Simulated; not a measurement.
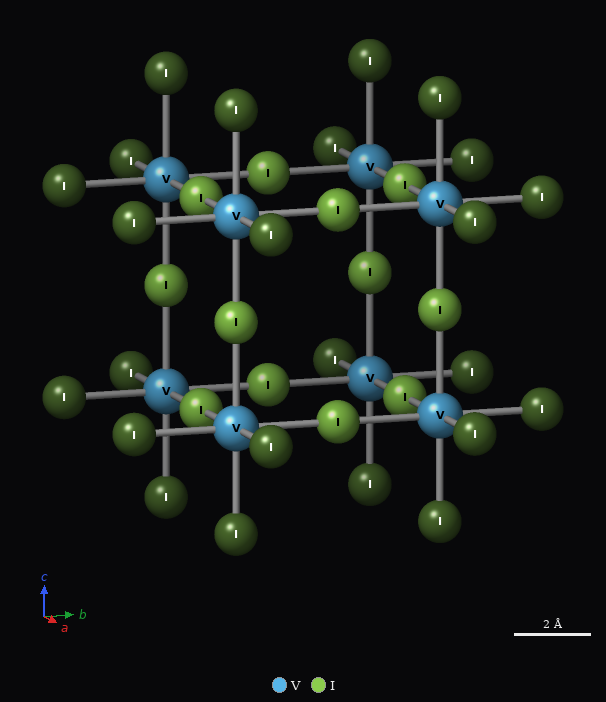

*The structure (ball-and-stick view of the cell of the calculation, seen slightly off an axis; neighbours outside the cell are drawn fainter). An atom can appear more than once, as a periodic image.*

Near neighbours in the periodic cell (some may lie outside the picture): V has 6 I at 2.87 Å; I has 2 V at 2.87 Å.

# Single-point calculation of VI3

- system: VI3 (Pm-3m, 4 atoms in the cell)
- method: DFT PBE+U, scalar-relativistic, plane waves, PAW, Ueff = 3.25 eV on V d, spin-polarised

The structure was built on a prototype by a generator; it need not be a known phase. It belongs to a series of runs on one base structure; here: from atoms, symmetry kept, no search for lower states. Figures and captions count atoms from 1; the log counts them from 0 in places.

### Log
```
V: projections on atomic orbitals take those of the free atom [Ne] 3s2 3p6 3d3 4s2, of charge +0.00 (hamiltonian.pseudopotentials.projection_atoms); the dataset's partial waves leave at most 5.8e-7 of an orbital's norm unspanned inside its sphere
I: projections on atomic orbitals take those of the free atom [Kr] 4d10 5s2 5p5, of charge +0.00 (hamiltonian.pseudopotentials.projection_atoms); the dataset's partial waves leave at most 9.4e-6 of an orbital's norm unspanned inside its sphere
Engine: dft, aarch64-unknown-linux-gnu
Pseudopotentials: kind: paw
Pseudopotential: V, paw, valence charge 13, recommended cutoff 420 eV (normal), V.paw
Pseudopotential: I, paw, valence charge 17, recommended cutoff 420 eV (normal), I.paw
Functional definition: PBE
  parameter kappa = 0.804
  parameter beta = 0.06672455060314922
  exchange = pbe_x(kappa = kappa, mu = beta*pi^2/3)
  correlation = pbe_c(beta = beta)
Crystal: 4 atoms, lattice volume = 189.178 Å³
Basis set: ecut = 420 eV, 3743 PW (Γ), exchange–correlation on 80×80×80 points (8 copies of the dense FFT grid, shifted against one another)
Bands: 41, of which v1, the nominal top of the filled ones, is band 32 counted from 1 (31 counted from 0)
Symmetry: 48 space group operations
Space group: Pm-3m (ITA 221), of the structure as read, at distance tolerance 5.7e-5 Å
Magnetic group: BNS 221.92 (UNI 1594), of the structure as read, at distance tolerance 5.7e-5 Å
k-points: 10 of 64
Non-local potential: V, projectors of the file, l = 0: 3, l = 1: 2, l = 2: 3, l = 3: 1
Non-local potential: I, projectors of the file, l = 0: 2, l = 1: 2, l = 2: 2, l = 3: 2
PAW form: soft (Blöchl's): semilocal exchange-correlation on the pseudo side does not see the compensation charge
PAW one-centre angular grid: V, 590 points (default); XC on 64 Gauss nodes
PAW one-centre angular grid: I, 590 points (default); XC on 64 Gauss nodes
Initial density: superposition of atomic densities (chi_scale 0.1, normalization cell, long waves kept (reshape's long-wave potential 0.01 eV rms))
Starting moments: Σ|m| = 2.95 μB on 1 of 4 sites
Initial wavefunctions: pseudopotential atomic-orbital guess
Functional: x = pbe(κ = 0.804, μ = 0.2195149727645171), c = pbe(β = 0.06672455060314922)
SCF iter   1: F=—  HF=-25454.107839 eV  |F-HF|=—  |Δ(HF+E_count)|=         —  Δρ=9.17e-2 (↑9.17e-2 ↓2.58e-2)  dr2=4.44e1  dr2_m=2.03e0  M=3.782 μB ∫|m|=4.544 μB  β_m=0.30  ethr=3.10e-3  ⟨swp⟩=9.0  Hψ=3700  notcnv=0  defer=2
preconditioner: auto → none  [metal: Δε(μ)=0.049 eV  Ē_g=8.227 eV  σ=0.050 eV  W_gap=0.46  n_scr=32 (ndim 8)  ℏωp=13.8 eV  f_vac=0.270  D(μ)=6.57/eV (n_scr^D=56)  sad-step TF]
SCF iter   2: F=—  HF=-25449.444189 eV  |F-HF|=—  |Δ(HF+E_count)|=    4.66e0  Δρ=2.96e-2 (↑2.96e-2 ↓7.98e-3)  dr2=1.25e0  dr2_m=3.79e-1  M=2.112 μB ∫|m|=3.464 μB  β_m=0.30  ethr=3.10e-3  ⟨swp⟩=4.0  Hψ=1946  notcnv=0  defer=56
Mixer restart at iter 2: flushing history
spin-set hold released at iteration 2 (the charge has settled, or the pull on large starting moments outlasts its swing): the magnetisation degrees of freedom join the quasi-Newton model from the next iteration; the mixer history was flushed
SCF iter   3: F=—  HF=-25449.635208 eV  |F-HF|=—  |Δ(HF+E_count)|=   1.91e-1  Δρ=3.30e-2 (↑3.30e-2 ↓6.20e-3)  dr2=6.24e0  dr2_m=3.46e-1  M=2.796 μB ∫|m|=4.653 μB  β_m=0.17  ethr=1.95e-3  ⟨swp⟩=3.5  Hψ=1545  notcnv=0  defer=56  recentre
SCF iter   4: F=—  HF=-25449.350935 eV  |F-HF|=—  |Δ(HF+E_count)|=   2.84e-1  Δρ=3.24e-2 (↑3.24e-2 ↓6.36e-3)  dr2=2.09e0  dr2_m=4.68e-1  M=2.000 μB ∫|m|=3.190 μB  β_m=0.08  ethr=1.95e-3  ⟨swp⟩=3.4  Hψ=1360  notcnv=0  defer=57
SCF iter   5: F=—  HF=-25449.242627 eV  |F-HF|=—  |Δ(HF+E_count)|=   1.08e-1  Δρ=6.91e-3 (↑6.91e-3 ↓3.94e-3)  dr2=2.49e-1  dr2_m=2.47e-2  M=2.371 μB ∫|m|=3.928 μB  β_m=0.13  ethr=1.95e-3  ⟨swp⟩=2.5  Hψ=1165  notcnv=0  defer=56
SCF iter   6: F=—  HF=-25449.443135 eV  |F-HF|=—  |Δ(HF+E_count)|=   2.01e-1  Δρ=1.87e-2 (↑1.87e-2 ↓3.22e-3)  dr2=8.35e-1  dr2_m=1.66e-1  M=2.000 μB ∫|m|=3.432 μB  β_m=0.10  ethr=3.89e-4  ⟨swp⟩=2.5  Hψ=1209  notcnv=0  defer=56  recentre
SCF iter   7: F=—  HF=-25449.282108 eV  |F-HF|=—  |Δ(HF+E_count)|=   1.61e-1  Δρ=1.31e-2 (↑1.31e-2 ↓3.93e-3)  dr2=2.15e-1  dr2_m=9.84e-2  M=2.037 μB ∫|m|=3.689 μB  β_m=0.24  ethr=3.89e-4  ⟨swp⟩=2.2  Hψ=955  notcnv=0  defer=53
SCF iter   8: F=—  HF=-25449.521708 eV  |F-HF|=—  |Δ(HF+E_count)|=   2.40e-1  Δρ=1.70e-2 (↑1.70e-2 ↓3.28e-3)  dr2=7.46e-1  dr2_m=1.38e-1  M=2.005 μB ∫|m|=3.458 μB  β_m=0.62  ethr=3.36e-4  ⟨swp⟩=2.0  Hψ=1014  notcnv=0  defer=53
SCF iter   9: F=—  HF=-25449.665596 eV  |F-HF|=—  |Δ(HF+E_count)|=   1.44e-1  Δρ=1.35e-2 (↑1.35e-2 ↓2.83e-3)  dr2=5.06e-1  dr2_m=8.50e-2  M=2.120 μB ∫|m|=3.454 μB  β_m=0.81  ethr=3.36e-4  ⟨swp⟩=2.1  Hψ=945  notcnv=0  defer=53
SCF iter  10: F=—  HF=-25449.738255 eV  |F-HF|=—  |Δ(HF+E_count)|=   7.27e-2  Δρ=1.07e-2 (↑1.07e-2 ↓1.96e-3)  dr2=2.59e-1  dr2_m=5.36e-2  M=2.318 μB ∫|m|=3.403 μB  β_m=0.14  ethr=3.36e-4  ⟨swp⟩=2.0  Hψ=867  notcnv=0  defer=53
SCF iter  11: F=—  HF=-25449.791612 eV  |F-HF|=—  |Δ(HF+E_count)|=   5.34e-2  Δρ=1.05e-2 (↑1.05e-2 ↓2.92e-3)  dr2=2.47e-1  dr2_m=5.59e-2  M=2.375 μB ∫|m|=3.330 μB  β_m=0.36  ethr=3.36e-4  ⟨swp⟩=2.0  Hψ=857  notcnv=0  defer=53
SCF iter  12: F=—  HF=-25449.976784 eV  |F-HF|=—  |Δ(HF+E_count)|=   1.85e-1  Δρ=6.61e-3 (↑6.61e-3 ↓3.18e-3)  dr2=1.17e-1  dr2_m=2.63e-2  M=2.377 μB ∫|m|=3.406 μB  β_m=0.79  ethr=3.36e-4  ⟨swp⟩=2.3  Hψ=884  notcnv=0  defer=53
SCF iter  13: F=—  HF=-25450.043687 eV  |F-HF|=—  |Δ(HF+E_count)|=   6.69e-2  Δρ=3.86e-3 (↑3.86e-3 ↓9.51e-4)  dr2=1.26e-2  dr2_m=7.03e-3  M=2.375 μB ∫|m|=3.623 μB  β_m=0.69  ethr=1.84e-4  ⟨swp⟩=2.4  Hψ=1128  notcnv=0  defer=54
SCF iter  14: F=—  HF=-25450.082549 eV  |F-HF|=—  |Δ(HF+E_count)|=   3.89e-2  Δρ=2.06e-3 (↑2.06e-3 ↓1.69e-3)  dr2=1.32e-2  dr2_m=4.52e-3  M=2.375 μB ∫|m|=3.576 μB  β_m=0.93  ethr=1.97e-5  ⟨swp⟩=2.2  Hψ=1530  notcnv=0  defer=54
SCF iter  15: F=—  HF=-25450.088528 eV  |F-HF|=—  |Δ(HF+E_count)|=   5.98e-3  Δρ=1.54e-3 (↑1.54e-3 ↓2.78e-4)  dr2=7.82e-3  dr2_m=8.13e-4  M=2.376 μB ∫|m|=3.546 μB  β_m=0.79  ethr=1.97e-5  ⟨swp⟩=2.0  Hψ=1291  notcnv=0  defer=54
SCF iter  16: F=—  HF=-25450.087569 eV  |F-HF|=—  |Δ(HF+E_count)|=   9.59e-4  Δρ=1.09e-3 (↑1.09e-3 ↓7.08e-5)  dr2=4.16e-3  dr2_m=5.10e-4  M=2.376 μB ∫|m|=3.539 μB  β_m=0.60  ethr=1.22e-5  ⟨swp⟩=1.6  Hψ=827  notcnv=0  defer=54
SCF iter  17: F=—  HF=-25450.087505 eV  |F-HF|=—  |Δ(HF+E_count)|=   6.39e-5  Δρ=1.02e-3 (↑1.02e-3 ↓1.30e-4)  dr2=3.59e-3  dr2_m=4.63e-4  M=2.375 μB ∫|m|=3.538 μB  β_m=0.53  ethr=6.50e-6  ⟨swp⟩=1.0  Hψ=762  notcnv=0  defer=54
SCF iter  18: F=—  HF=-25450.087403 eV  |F-HF|=—  |Δ(HF+E_count)|=   1.02e-4  Δρ=8.94e-4 (↑8.94e-4 ↓3.76e-5)  dr2=2.68e-3  dr2_m=3.56e-4  M=2.376 μB ∫|m|=3.535 μB  β_m=0.52  ethr=5.61e-6  ⟨swp⟩=1.0  Hψ=762  notcnv=0  defer=54
SCF iter  19: F=—  HF=-25450.087167 eV  |F-HF|=—  |Δ(HF+E_count)|=   2.37e-4  Δρ=9.65e-5 (↑9.65e-5 ↓7.05e-5)  dr2=2.46e-5  dr2_m=7.15e-6  M=2.375 μB ∫|m|=3.526 μB  β_m=0.76  ethr=4.18e-6  ⟨swp⟩=2.0  Hψ=920  notcnv=0  defer=54
SCF iter  20: F=—  HF=-25450.087193 eV  |F-HF|=—  |Δ(HF+E_count)|=   2.61e-5  Δρ=3.44e-5 (↑3.44e-5 ↓1.76e-5)  dr2=2.08e-6  dr2_m=6.05e-7  M=2.375 μB ∫|m|=3.526 μB  β_m=0.82  ethr=3.84e-8  ⟨swp⟩=2.0  Hψ=1364  notcnv=0  defer=54
iter 21 did not close the SCF: its close was put off for a magnetic moment that had not settled (scf_convergence_deferred on its scf_iter line)
SCF iter  21: F=-25450.087194 eV  HF=-25450.087194 eV  |F-HF|=1.29e-8  |Δ(HF+E_count)|=   1.61e-6  Δρ=6.58e-6 (↑6.58e-6 ↓2.75e-6)  dr2=5.22e-8  dr2_m=2.51e-8  M=2.375 μB ∫|m|=3.527 μB  β_m=0.87  ethr=1.56e-10  ⟨swp⟩=13.8  Hψ=4634  notcnv=0
SCF iter  22: F=-25450.087194 eV  HF=-25450.087194 eV  |F-HF|=3.53e-9  |Δ(HF+E_count)|=   5.70e-8  Δρ=1.24e-6 (↑1.24e-6 ↓5.40e-7)  dr2=4.72e-9  dr2_m=9.08e-10  M=2.375 μB ∫|m|=3.527 μB  ethr=8.16e-11  ⟨swp⟩=2.5  Hψ=2701  notcnv=0
SCF 1 converged in 22 iterations: F = -25450.087194 eV  dr2 = 4.72e-9
  greatest PAW one-centre occupation: 0.999 electrons in one spin orbital (limit 2), on the V atom at site 0 (counted from 0), in its partial waves of l = 0
```

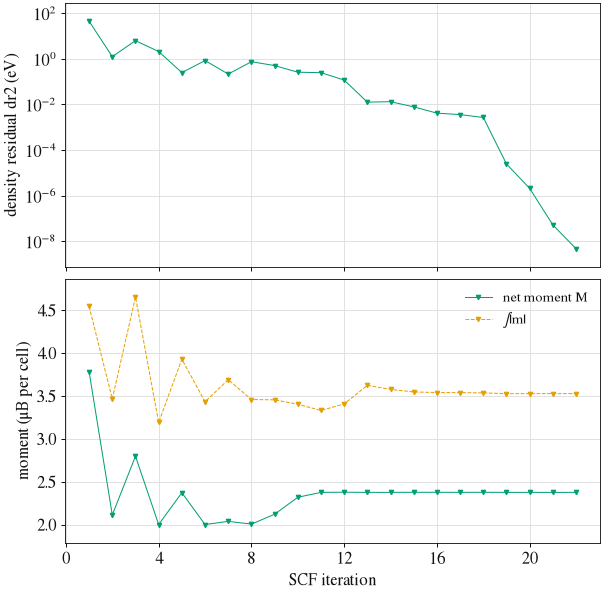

*Convergence of the self-consistent field: density residual dr2 and magnetic moment against the SCF iteration.*

The residual falls unevenly and jumps up by a factor of two or more 3 times on the way down. The net moment goes from 3.8 to 2.4 μB per cell.

```
SCF converged after 22 iterations
Magnetization: 2.3753 μB (33.1876 up, 30.8124 down)
Absolute magnetization: 3.5277 μB (∫|ρ↑−ρ↓|, with the PAW one-centre terms)
Spin contamination: 0.5559 ħ² per cell (⟨S²⟩ above its minimum at these occupations)
Per-site moments (μB) at R_I (Å): [(2.654314261592578, 1.183998539955), (-0.13675892349732666, 1.183998539955), (-0.13675892349732677, 1.183998539955), (-0.1367589234973266, 1.183998539955)]
Free energy (F): -25450.087194 eV
Harris-Foulkes:  -25450.087194 eV  (|F-HF|=3.53e-9)
Internal energy: -25450.082334 eV  (E = F + TS)
E sigma→0 (E₀):  -25450.084764 eV
Entropy (-TS):   -0.004860 eV (-1.215 meV/atom)
Fermi energy:    2.606432 eV
--- Per-component energies (eV) ---
  E_band       = -1595.107861
  E_kinetic    = 895.826605
  E_local      = -9516.822939  (includes V_loc(G=0)·N_el)
  E_nonlocal   = -310.743811
  E_hartree    = 4668.856854
  E_xc         = -509.426134
  E_vxc        = -543.967909  (∫ρ·V_xc dr)
  E_hubbard    = 1.060981  (on-site DFT+U / exact-exchange correction)
  E_vhub       = -3.749513  (the Hubbard potential's part of the band-sum identity)
  E_paw        = -15565.814375  (= ΣΔE_a)
  E_vpaw       = -1453.365586  (= ΣTr[D̂ρ^β])
  E_aug_tail   = 0.000315  (compensation charges beyond the density's cutoff)
  E_ewald      = -5113.019830
  E_smearing   = -0.004860  (= −TS)
  E_closure    = 0.000000  (closes the sum)
  Σ components = -25450.087194   (vs F -25450.087194, Δ=0.00e0)
--- Forces (eV/Å), atoms counted from 1 ---
  atom   1  V      0.00000000    -0.00000000    -0.00000000
  atom   2  I      0.00000000    -0.00000000     0.00000000
  atom   3  I      0.00000000     0.00000000    -0.00000000
  atom   4  I      0.00000000    -0.00000000     0.00000000
  max |Σ_I F_I| component: 5.61e-29 eV/Å
--- Stress (GPa, compression-positive) ---
       -0.097746       0.000000       0.000000
        0.000000      -0.097746       0.000000
        0.000000       0.000000      -0.097746
  P = ⅓ Tr σ = -0.0977 GPa (-0.977 kbar)
--- Band table (eV; the first three rows and the last of 20) ---
  k-point 0 ↑: bands = ["-61.7893", "-41.2732", "-41.2723", "-41.2723", "-41.2423", "-41.2423", "-41.2423", "-41.2403", "-41.2403", "-41.2403", "-41.1776", "-41.1776", "-41.1776", "-41.1775", "-41.1775", "-41.1767", "-35.6597", "-35.6597", "-35.6597", "-9.2793", "-8.4480", "-8.4480", "-0.1961", "-0.1961", "-0.1961", "0.8840", "0.8840", "0.8840", "2.1150", "2.1150", "2.1150", "2.4519", "2.4519", "2.4519", "4.5455", "4.5455", "5.0566", "7.6716", "9.5867", "9.5867", "9.9662"]
  k-point 1 ↑: bands = ["-61.7893", "-41.2733", "-41.2726", "-41.2723", "-41.2423", "-41.2420", "-41.2420", "-41.2405", "-41.2405", "-41.2403", "-41.1776", "-41.1776", "-41.1776", "-41.1775", "-41.1774", "-41.1768", "-35.6597", "-35.6597", "-35.6591", "-9.1806", "-8.5443", "-8.4454", "-0.2632", "-0.1038", "-0.1038", "0.6544", "0.6544", "0.8859", "1.7717", "2.0240", "2.2402", "2.2402", "2.4745", "2.4745", "4.5471", "4.6832", "6.2813", "8.2557", "9.6941", "10.1197", "10.2879"]
  k-point 2 ↑: bands = ["-61.7893", "-41.2735", "-41.2729", "-41.2723", "-41.2423", "-41.2413", "-41.2413", "-41.2412", "-41.2412", "-41.2403", "-41.1776", "-41.1775", "-41.1775", "-41.1775", "-41.1772", "-41.1769", "-35.6597", "-35.6597", "-35.6585", "-9.0299", "-8.6938", "-8.4427", "-0.3132", "0.0649", "0.0649", "0.3758", "0.3758", "0.8878", "1.3150", "1.9379", "2.3239", "2.3239", "2.5102", "2.5102", "4.5485", "4.6983", "8.3654", "9.0099", "9.0807", "10.3453", "10.3879"]
  k-point 9 ↓: bands = ["-59.1969", "-41.2960", "-41.2960", "-41.2960", "-41.2658", "-41.2658", "-41.2658", "-41.2655", "-41.2655", "-41.2655", "-41.2049", "-41.2045", "-41.2045", "-41.2040", "-41.2040", "-41.2040", "-33.0921", "-33.0921", "-33.0921", "-8.8020", "-8.8020", "-8.8020", "-1.7333", "0.4550", "0.4550", "0.4550", "0.9705", "0.9705", "2.8120", "2.8120", "2.8120", "7.4074", "7.4074", "7.4074", "7.8012", "7.8012", "7.9825", "8.4361", "8.4361", "8.4361", "11.6476"]
Occupation matrices written to [file]
--- Löwdin populations: 4 sites ---
  site symbol       q [e]    m [muB]
     0      V     12.1162     2.9821
     1      I     17.2489    -0.2115
     2      I     17.2489    -0.2115
     3      I     17.2489    -0.2115
  spilling = 0.002141 (of n_electrons = 64.000000)
--- Occupation matrices: 1 shell (run DFT+U table (all-electron-ortho-atomic); ε = 9.95e-4) ---
  V0 d_3D: site group Oh (m-3m)
  V0 d_3D up     Tr n = 3.2790  λ = 0.172 0.172 0.978 0.978 0.978  [2× z2 0.50 (Eg 1.00) Eg(1.00) | 3× xz 0.33 (T2g 1.00) T2g(1.00)]
  V0 d_3D dn     Tr n = 0.3342  λ = 0.033 0.033 0.033 0.118 0.118  [3× xz 0.33 (T2g 1.00) T2g(1.00) | 2× z2 0.50 (Eg 1.00) Eg(1.00)]
  Tr n, λ and their labels are of the run-group-symmetrised matrices; stabiliser: 48 of 96 elements of G0×{1,Θ} (closed), max defect 1.8e-15 at τ = 2.1e-4
```

### File populations.tsv
```
# site	symbol	l	j	q_up	q_dn
# orbitals = lowdin
# n_electrons = 64.000000
# spilling = 0.002141
# projection_atom_V: [Ne] 3s2 3p6 3d3 4s2
# projection_atom_I: [Kr] 4d10 5s2 5p5
0	V	0_3S	-	0.998782	0.998956
0	V	0_4S	-	0.270536	0.232115
0	V	1_3P	-	2.999064	2.999123
0	V	2_3D	-	3.280776	0.336829
1	I	0_5S	-	0.967110	0.969000
1	I	1_5P	-	2.551809	2.761521
1	I	2_4D	-	4.999784	4.999700
2	I	0_5S	-	0.967110	0.969000
2	I	1_5P	-	2.551809	2.761521
2	I	2_4D	-	4.999784	4.999700
3	I	0_5S	-	0.967110	0.969000
3	I	1_5P	-	2.551809	2.761521
3	I	2_4D	-	4.999784	4.999700
```

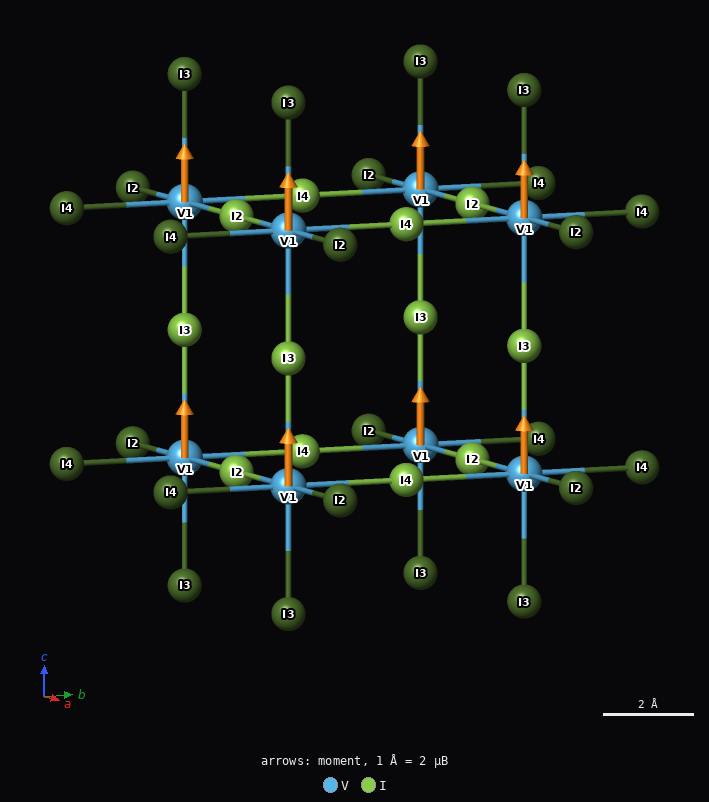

*Magnetic moments of the sites as orange arrows (ball-and-stick view of the cell of the calculation, seen slightly off an axis; neighbours outside the cell are drawn fainter; atoms are numbered from 1 in the order of the input); small moments hardly show. The run is collinear, so the axis drawn is arbitrary.*

Site moments: V1 (2.65 μB); all 3 I atoms (−0.14 μB). They are counted near the atoms and needn't add up to the moment of the cell.

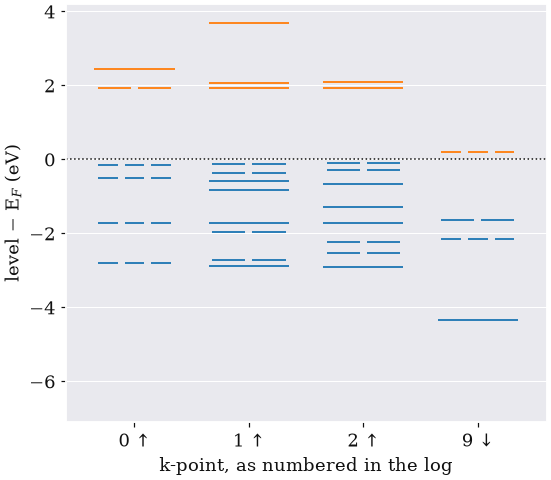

*Kohn–Sham levels near the Fermi level (dotted) at the few k-points that the log prints; levels within 0.02 eV of each other stand side by side.*

The system is metallic on the full mesh.

The run was set up as follows.

### Input
```yaml
crystal:
  lattice:
    - [5.7405989816, 0.0, 0.0]
    - [0.0, 5.7405989816, 0.0]
    - [0.0, 0.0, 5.7405989816]
  atoms:
    - { symbol: V, position: [0.0, 0.0, 0.0], spin: 2.95 }
    - { symbol: I, position: [0.5, 0.0, 0.0] }
    - { symbol: I, position: [0.0, 0.0, 0.5] }
    - { symbol: I, position: [0.0, 0.5, 0.0] }
basis:
  ecutwfc: 420
  ecutrho_ratio: 4
kpoints:
  mp_grid: { grid: [4, 4, 4] }
hamiltonian:
  xc: pbe
  hubbard: { sites: [{ species: V, l: d, u_eff: 3.25 }] }
scf:
  occupations: { method: gaussian, width: 0.05 }
  lower_state_search: "off"
output:
  forces: true
  stress: true
  eigenvalues: true
  populations: true
  hubbard: { sites: [{ species: V, l: d }] }
magnetization:
  spin_polarized: true
```

Run as:
```bash
dft run input.yaml --threads 2 --pin off --max-ram 2662MiB --backend cpu --events-out ev --progress --plain --runs-dir out
```

### Results in brief

```json
{"quantity": "outcome", "value": "converged"}
{"quantity": "space group (tolerance 0.01 Å)", "value": "Pm-3m (221)"}
{"quantity": "electrons treated", "value": "64"}
{"quantity": "free energy", "value": "−25450.0872 eV"}
{"quantity": "Fermi energy", "value": "2.606 eV"}
{"quantity": "gap on the k-point mesh", "value": "none (metallic)"}
{"quantity": "net moment of the cell", "value": "2.38 μB"}
{"quantity": "integrated absolute moment", "value": "3.53 μB"}
{"quantity": "pressure", "value": "−0.10 GPa"}
{"quantity": "largest force (length of the vector)", "value": "under 0.001 eV/Å"}
{"quantity": "hardware", "value": "2 threads of Arm Neoverse V2, 24 GiB of memory available, shared host"}
{"quantity": "wall time", "value": "9.8 s (CPU time 19 s)"}
{"quantity": "peak memory", "value": "0.55 GiB"}
```
